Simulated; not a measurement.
**A correction line for BHLYP/6-311+G**: atomisation enthalpy at 298 K**

The atomisation enthalpy at 298 K in kJ/mol of 6 O-containing molecules: x at BHLYP/6-311+G**, y from tabulated heats of molecules and atoms (Active Thermochemical Tables, CRC Handbook of Chemistry and Physics, NIST-JANAF tables). Shapes, held fixed at every level: PBE0-D4/def2-TZVP. Flexible molecules stand in one conformer, not always the lowest. Computed values hold a harmonic thermal term (PBE0-D4/def2-TZVP) and the atoms' spin-orbit lowering. Programs: an electronic-structure code.

```
                 molecule  x (kJ/mol)  y (kJ/mol)
    SO3 (sulfur trioxide)         972        1420
HNO3 (peroxynitrous acid)        1166        1451
SO2F2 (sulfuryl fluoride)        1193        1693
   C3O2 (carbon suboxide)        2507           ?
  C2H4O2 (methyl formate)        2971        3162
     C2H4O2 (acetic acid)        3043        3236
```

Q: Fit y = c + s·x to the known rows and predict y for C3O2.

A: 
1. Means of the 5 rows: x = 1869.00, y = 2192.4.
2. Σ(Δx)² = 4348474, Σ(Δx·Δy) = 3845327, so the slope is 3845327/4348474 = 0.88429.
3. Intercept: 2192.4 − (0.88429) × 1869.00 = 539.7. The largest residual of the fit is 120.
4. C3O2: 539.7 + 0.88429 × 2507 = 2757 kJ/mol.

The tabulated heats give 2745 kJ/mol, so the prediction is off by +12 kJ/mol, within the largest residual. Uncorrected, BHLYP/6-311+G** misses it by -238 kJ/mol, and the other rows by 323 on average. The line removes about 90 % of this miss. Left out in turn, the other rows are missed by 74 kJ/mol on average. The heats of SO2F2 come from older tables and can be uncertain by 10 kJ/mol or more.

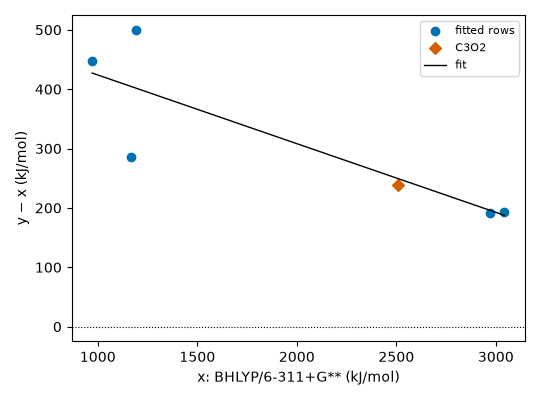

The correction y − x against x, with the fitted line and the withheld molecule.

Run times: 37 timed runs behind this needed 0.1 s to 3.4 min of wall time each (median 6.6 s), on 1 to 4 threads of various AMD EPYC, Arm Neoverse and Intel Xeon processors (where recorded). Launch command of the longest: `dft run molecule.yaml --threads 1 --pin off --max-ram 3480MiB --events-out events.jsonl --progress --plain --runs-dir runs`. Some hosts were shared, so the times are rough. The program was a development build.
